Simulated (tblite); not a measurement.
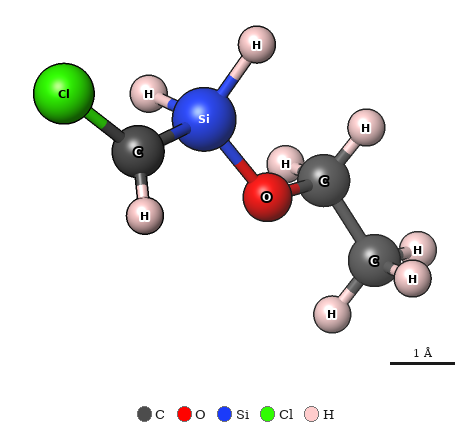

**Figure 1.** The input geometry (ball-and-stick view, seen at a tilt).

**Geometry relaxation, with input and output: C3H8ClOSi**

C3H8ClOSi, multiplicity 2, SMILES CCO[SiH2][CH]Cl, computed with GFN2-xTB geometry optimisation, gas phase (tblite 0.8.0).

It belongs to a series of runs on one base structure; here: H removed from sp3 C.

### The input
```
{"job": {"kind": "relax", "xc": "GFN2-xTB", "basis": "xTB"}, "charge": 0, "multiplicity": 2}
C     -2.028900    -0.204600    -1.375100
C     -1.228800     0.398600    -0.248900
O      0.064300    -0.233600    -0.228900
Si     1.157500     0.249300     0.915500
C      2.719900    -0.650100     0.794500
Cl     4.126400    -0.497900     1.748000
H     -1.533400    -0.040400    -2.337600
H     -3.026600     0.254000    -1.414800
H     -2.140100    -1.287000    -1.243700
H     -1.126700     1.474100    -0.391800
H     -1.746500     0.213100     0.708800
H      0.543900     0.012500     2.257800
H      1.372700     1.702100     0.786700
H      2.845500    -1.390700     0.007300
```

The first line tells a small driver script what to run in tblite; the rest is the geometry in Å.

Run on 1 CPU thread, shared host.

Launch command:
```bash
OMP_NUM_THREADS=1 python <driver script> task.json out
```

### What the program printed
```
step      E/eV     max force
  0    -566.40661    1.769
  1    -566.48546    0.609
  2    -566.50622    0.463
  3    -566.53583    0.454
  4    -566.55243    0.394
  5    -566.56990    0.308
  6    -566.57946    0.214
  7    -566.58635    0.223
  8    -566.59053    0.210
  9    -566.59468    0.186
 10    -566.59903    0.155
 11    -566.60300    0.170
 12    -566.60574    0.134
 13    -566.60726    0.099
 14    -566.60820    0.096
 15    -566.60915    0.107
 16    -566.61053    0.126
 17    -566.61274    0.145
 18    -566.61586    0.158
 19    -566.61934    0.160
 20    -566.62267    0.156
 21    -566.62590    0.167
 22    -566.62975    0.189
 23    -566.63480    0.190
 24    -566.63967    0.154
 25    -566.64284    0.111
 26    -566.64489    0.110
 27    -566.64649    0.103
 28    -566.64761    0.074
 29    -566.64827    0.055
 30    -566.64867    0.056
 31    -566.64907    0.059
 32    -566.64951    0.054
 33    -566.64988    0.049
 34    -566.65014    0.046
 35    -566.65038    0.049
 36    -566.65069    0.055
 37    -566.65103    0.050
 38    -566.65128    0.034
 39    -566.65143    0.025
 40    -566.65154    0.026
 41    -566.65162    0.030
 42    -566.65167    0.014
 43    -566.65170    0.012
 44    -566.65172    0.011
 45    -566.65175    0.013
 46    -566.65177    0.013
 47    -566.65179    0.008
```

### Trajectory as extended XYZ (Å, eV, eV/Å), 8 of the 48 frames kept, from step=0 to step=47
```
14
Properties=species:S:1:pos:R:3:forces:R:3 step=0 energy=-566.40661
C    -2.0289   -0.2046   -1.3751   -0.4530  -0.2080  -0.5500
C    -1.2288    0.3986   -0.2489    0.5260  -0.7700   0.1240
O     0.0643   -0.2336   -0.2289   -0.0340   0.7590   0.7050
Si    1.1575    0.2493    0.9155   -1.4880   0.7420   0.4920
C     2.7199   -0.6501    0.7945    1.2340  -1.1060  -0.6190
Cl    4.1264   -0.4979    1.7480   -0.6870   0.1280  -0.2340
H    -1.5334   -0.0404   -2.3376   -0.0630   0.0170   0.2280
H    -3.0266    0.2540   -1.4148    0.3070  -0.1620   0.0260
H    -2.1401   -1.2870   -1.2437    0.0310   0.2930   0.0510
H    -1.1267    1.4741   -0.3918    0.1420   0.0730   0.0570
H    -1.7465    0.2131    0.7088    0.2620   0.1010  -0.1800
H     0.5439    0.0125    2.2578    0.1190   0.0600  -0.2580
H     1.3727    1.7021    0.7867   -0.0010  -0.0150  -0.0230
H     2.8455   -1.3907    0.0073    0.1050   0.0890   0.1830
14
Properties=species:S:1:pos:R:3:forces:R:3 step=7 energy=-566.58635
C    -2.0177   -0.2219   -1.3900    0.0210  -0.0190   0.0060
C    -1.2050    0.3765   -0.2502    0.0640  -0.0420   0.0110
O     0.0871   -0.1769   -0.1611   -0.0810  -0.0350  -0.0670
Si    1.1482    0.2955    0.9791   -0.2170  -0.0320  -0.0400
C     2.6871   -0.7009    0.7089    0.0250  -0.0050   0.0030
Cl    4.0109   -0.4601    1.7273   -0.0720   0.0280  -0.0080
H    -1.5288   -0.0402   -2.3454    0.0150  -0.0670   0.0770
H    -3.0037    0.2432   -1.4092    0.1060  -0.0220   0.0180
H    -2.1453   -1.2934   -1.2472    0.0870   0.0510  -0.0360
H    -1.1131    1.4582   -0.3911   -0.0230   0.0660  -0.0220
H    -1.7254    0.2109    0.6997   -0.0340  -0.0070   0.0190
H     0.5398    0.0220    2.2978    0.1570   0.1050  -0.0290
H     1.3838    1.7372    0.7983    0.0730  -0.0140   0.1430
H     2.8815   -1.4506   -0.0390   -0.1220  -0.0060  -0.0740
14
Properties=species:S:1:pos:R:3:forces:R:3 step=13 energy=-566.60726
C    -2.0018   -0.2291   -1.3879   -0.0200  -0.0190  -0.0400
C    -1.2052    0.3774   -0.2492    0.0070   0.0000   0.0180
O     0.0781   -0.1786   -0.1641    0.0320   0.0070   0.0150
Si    1.1306    0.2958    0.9735    0.0450   0.0200   0.0170
C     2.6542   -0.7083    0.6793    0.0320  -0.0160   0.0060
Cl    3.9565   -0.4435    1.7161    0.0080  -0.0500  -0.0540
H    -1.5069   -0.0564   -2.3382    0.0500   0.0290  -0.0260
H    -2.9818    0.2383   -1.4050   -0.0610  -0.0380  -0.0680
H    -2.1166   -1.2998   -1.2512    0.0100  -0.0360   0.0440
H    -1.1176    1.4599   -0.3938   -0.0130   0.0410  -0.0040
H    -1.7280    0.2112    0.6989   -0.0460   0.0080   0.0320
H     0.5839    0.0583    2.3157   -0.0090  -0.0070   0.0540
H     1.4091    1.7338    0.8532    0.0150   0.0350   0.0070
H     2.8447   -1.4595   -0.0695   -0.0510   0.0260   0.0000
14
Properties=species:S:1:pos:R:3:forces:R:3 step=20 energy=-566.62267
C    -1.9829   -0.2456   -1.3979    0.0500  -0.0090   0.0320
C    -1.2251    0.3915   -0.2419   -0.0440   0.0560   0.0080
O     0.0688   -0.1435   -0.1297   -0.0380   0.0690   0.0920
Si    1.1309    0.3248    1.0056    0.0760   0.0150  -0.0210
C     2.6245   -0.7140    0.6593   -0.0610   0.0300  -0.0060
Cl    3.9674   -0.5002    1.6565   -0.0180  -0.0830  -0.1040
H    -1.4510   -0.0620   -2.3273    0.0150  -0.0920  -0.0120
H    -2.9866    0.1678   -1.4849    0.1040   0.0580   0.1010
H    -2.0677   -1.3150   -1.2287    0.0600  -0.0470  -0.0810
H    -1.1436    1.4740   -0.3945   -0.0590   0.0210  -0.0040
H    -1.7636    0.2252    0.6993   -0.0140   0.0130  -0.0220
H     0.6262    0.0880    2.3668   -0.0470  -0.0130  -0.0180
H     1.4492    1.7625    0.9110   -0.0520  -0.0660  -0.0350
H     2.7528   -1.4540   -0.1159    0.0290   0.0490   0.0720
14
Properties=species:S:1:pos:R:3:forces:R:3 step=27 energy=-566.64649
C    -1.9206   -0.2835   -1.4054    0.0460   0.0310   0.0560
C    -1.2636    0.4270   -0.2248   -0.0080  -0.0040  -0.0160
O     0.0374   -0.0570   -0.0423    0.0100  -0.0040  -0.0150
Si    1.1344    0.3752    1.0666    0.0110   0.0210  -0.0160
C     2.5670   -0.7145    0.6252   -0.0510   0.0040  -0.0250
Cl    3.9897   -0.6313    1.5188    0.0470   0.0110   0.0400
H    -1.3471   -0.1128   -2.3140   -0.0030   0.0340   0.0530
H    -2.9330    0.0894   -1.5476    0.0600  -0.0170   0.0220
H    -1.9562   -1.3559   -1.2250   -0.0030   0.0500   0.0370
H    -1.2278    1.5122   -0.4023   -0.0100  -0.1020  -0.0110
H    -1.8454    0.2596    0.6932    0.0240  -0.0020  -0.0800
H     0.6644    0.1257    2.4354   -0.0400  -0.0100   0.0230
H     1.4873    1.8003    0.9741   -0.0280  -0.0010  -0.0220
H     2.6127   -1.4350   -0.1740   -0.0540  -0.0120  -0.0440
14
Properties=species:S:1:pos:R:3:forces:R:3 step=34 energy=-566.65014
C    -1.8971   -0.2913   -1.4005    0.0000  -0.0040  -0.0140
C    -1.2643    0.4310   -0.2210   -0.0100  -0.0050  -0.0010
O     0.0373   -0.0401   -0.0248   -0.0030  -0.0130  -0.0230
Si    1.1348    0.3891    1.0828   -0.0350   0.0120   0.0030
C     2.5463   -0.7143    0.6128   -0.0120   0.0030  -0.0020
Cl    3.9877   -0.6628    1.4816    0.0140  -0.0090  -0.0030
H    -1.3127   -0.1131   -2.2987    0.0110  -0.0150  -0.0150
H    -2.9101    0.0688   -1.5581   -0.0010   0.0030   0.0070
H    -1.9249   -1.3606   -1.2088    0.0090  -0.0030  -0.0060
H    -1.2431    1.5115   -0.4115    0.0300  -0.0050   0.0290
H    -1.8601    0.2597    0.6839    0.0300   0.0150   0.0310
H     0.6633    0.1361    2.4514   -0.0180  -0.0010   0.0090
H     1.4868    1.8119    0.9851   -0.0070   0.0260  -0.0060
H     2.5554   -1.4263   -0.1964   -0.0080  -0.0040  -0.0090
14
Properties=species:S:1:pos:R:3:forces:R:3 step=40 energy=-566.65154
C    -1.8925   -0.2913   -1.3987   -0.0040  -0.0050  -0.0040
C    -1.2579    0.4283   -0.2194    0.0180  -0.0050   0.0040
O     0.0426   -0.0471   -0.0308    0.0180  -0.0080   0.0020
Si    1.1280    0.3943    1.0840    0.0080  -0.0140   0.0130
C     2.5376   -0.7108    0.6126    0.0240  -0.0100   0.0020
Cl    3.9857   -0.6706    1.4718   -0.0040  -0.0010  -0.0040
H    -1.3059   -0.1149   -2.2965   -0.0090  -0.0020  -0.0020
H    -2.9052    0.0693   -1.5547   -0.0040   0.0000  -0.0070
H    -1.9183   -1.3606   -1.2067   -0.0050  -0.0020  -0.0060
H    -1.2284    1.5089   -0.4046   -0.0080   0.0140   0.0040
H    -1.8447    0.2588    0.6917   -0.0090   0.0050   0.0010
H     0.6463    0.1368    2.4498   -0.0010   0.0190  -0.0150
H     1.4727    1.8192    0.9783   -0.0120   0.0050   0.0120
H     2.5393   -1.4208   -0.1991   -0.0110   0.0040  -0.0010
14
Properties=species:S:1:pos:R:3:forces:R:3 step=47 energy=-566.65179
C    -1.8919   -0.2917   -1.3985   -0.0030   0.0040   0.0010
C    -1.2547    0.4272   -0.2193    0.0040  -0.0030  -0.0010
O     0.0457   -0.0494   -0.0317    0.0040  -0.0020  -0.0010
Si    1.1293    0.3938    1.0845    0.0000   0.0040   0.0010
C     2.5394   -0.7111    0.6132   -0.0050   0.0040   0.0020
Cl    3.9886   -0.6741    1.4696   -0.0010  -0.0050  -0.0060
H    -1.3074   -0.1154   -2.2977    0.0000  -0.0030   0.0020
H    -2.9043    0.0699   -1.5540   -0.0060   0.0030   0.0010
H    -1.9196   -1.3613   -1.2075    0.0020   0.0040  -0.0020
H    -1.2255    1.5087   -0.4024   -0.0020  -0.0060  -0.0040
H    -1.8417    0.2584    0.6923   -0.0010  -0.0020  -0.0050
H     0.6412    0.1429    2.4482    0.0010   0.0010   0.0040
H     1.4656    1.8212    0.9813    0.0020   0.0010   0.0030
H     2.5346   -1.4194   -0.2001    0.0050   0.0010   0.0040
```

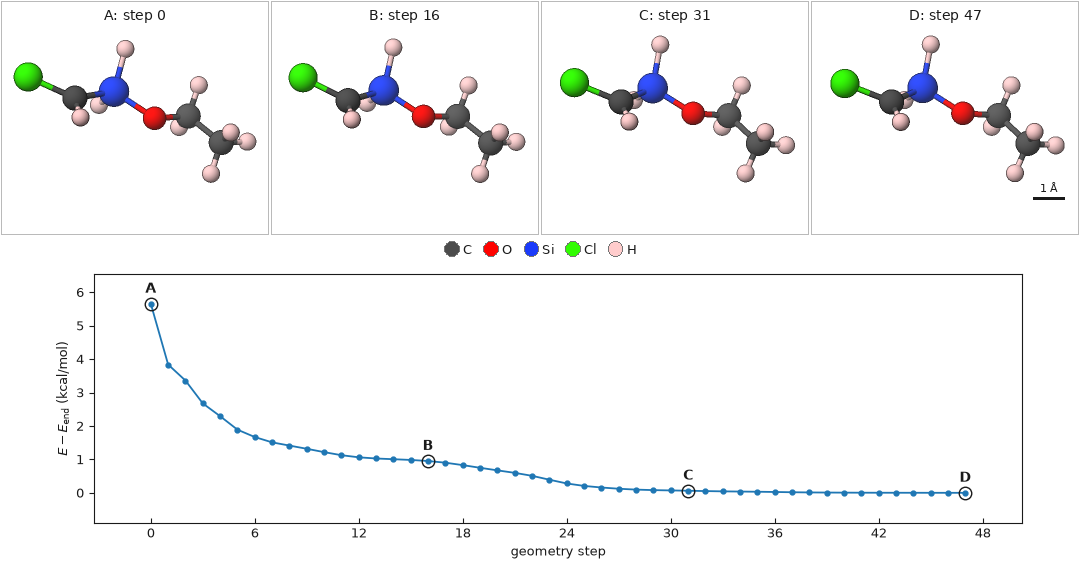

**Figure 2.** Frames of the relaxation (ball-and-stick view, seen at a tilt) above the curves, on which the letters mark them (steps are counted from 0).

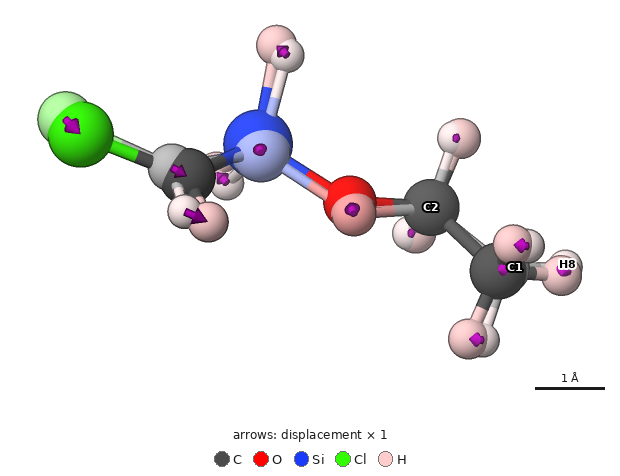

**Figure 3.** Start (faint) and end (solid) with the displacements as pink arrows, at true length (ball-and-stick view, seen at a tilt). The two geometries are laid on each other by the best rigid fit. Over 47 geometry steps the energy falls by 5.65 kcal/mol. The largest force component goes from 1.5 to 0.006 eV/Å. The largest move after the best rigid fit is that of H14, 0.37 Å. Largest moves by element: H 0.37 Å, Cl 0.36 Å, O 0.27 Å, C 0.26 Å, Si 0.22 Å. Among the contacts that change: Si4–C5 1.807 → 1.852 Å, C2–O3 1.440 → 1.398 Å, O3–Si4 1.655 → 1.618 Å, Si4–H12 1.495 → 1.470 Å. Among the angles that change: O3–Si4–C5 112.3° → 99.8°, C2–O3–Si4 118.4° → 128.5°, Si4–C5–Cl6 129.1° → 120.8°. (Atoms are counted from 1 in the order of the input.)

### Results in brief

- outcome: converged
- total energy: −566.6518 eV
- wall time: 0.95 s
- peak memory: 0.18 GiB

Hardware: one thread of Intel Xeon at 2.5 GHz. The machine was shared with other jobs.
